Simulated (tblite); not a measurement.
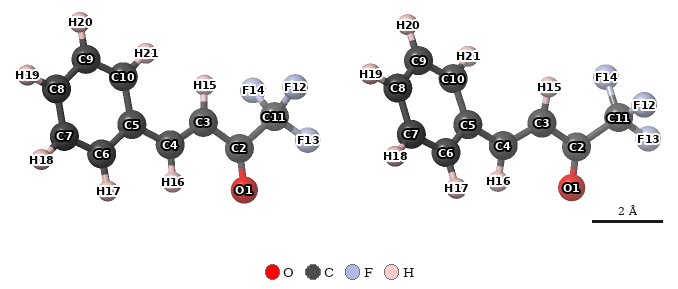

Two geometries of C10H7F3O, drawn at one scale. One is the start of a relaxation, the other its converged end. Style: ball-and-stick. Shown at a tilt.

Computed with GFN2-xTB geometry optimisation, gas phase in tblite. 

### Which one is relaxed?

The left one is the relaxed one. F14 moves most after the best rigid fit: 0.75 Å. Largest moves by element: F 0.75 Å, H 0.73 Å, O 0.59 Å, C 0.41 Å. Near-neighbour distances that change, for instance: C2–C3 1.487 → 1.446 Å, C4–C5 1.472 → 1.440 Å, C2–C11 1.529 → 1.557 Å, O1–C2 1.232 → 1.207 Å. Among the angles between lasting bonds that change: O1–C2–C3 121.5° → 127.6°, C3–C4–C5 123.5° → 127.5°, C3–C4–H16 120.3° → 116.5°. Groups turn about C4–C5 by about 35°. Over 106 geometry steps the energy falls by 21.0 kJ/mol.

Time and hardware: the GFN2-xTB geometry optimisation behind this (21 atoms in its input) needed 0.81 s of wall time on 2 threads of Intel Xeon 6975P-C, with a peak memory of 0.18 GiB. The host was shared, so the time is rough.
